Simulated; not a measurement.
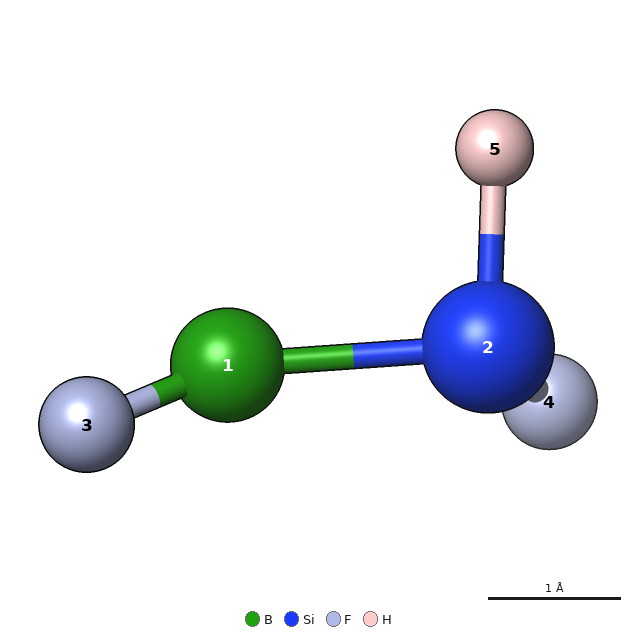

The view is orthographic, and the bar gives the scale. The geometry was computed by an optimisation with PBE0-D4/def2-TZVP. No frequency run is at hand to confirm it as a minimum.

Give an XYZ file in the frame of the picture: x to the right, y up, z towards the viewer, origin at the mean of the atomic positions.

```xyz
5
BF2HSi
B   -1.08  -0.21   0.22
Si   0.90  -0.07   0.18
F   -2.15  -0.66   0.72
F    1.37  -0.49  -1.32
H    0.95   1.43   0.20
```

Cost: the PBE0-D4/def2-TZVP run behind this (5 atoms in its input) needed 12 s on 2 threads of Intel Xeon Platinum 8488C. The host was shared, and the program was a development build.
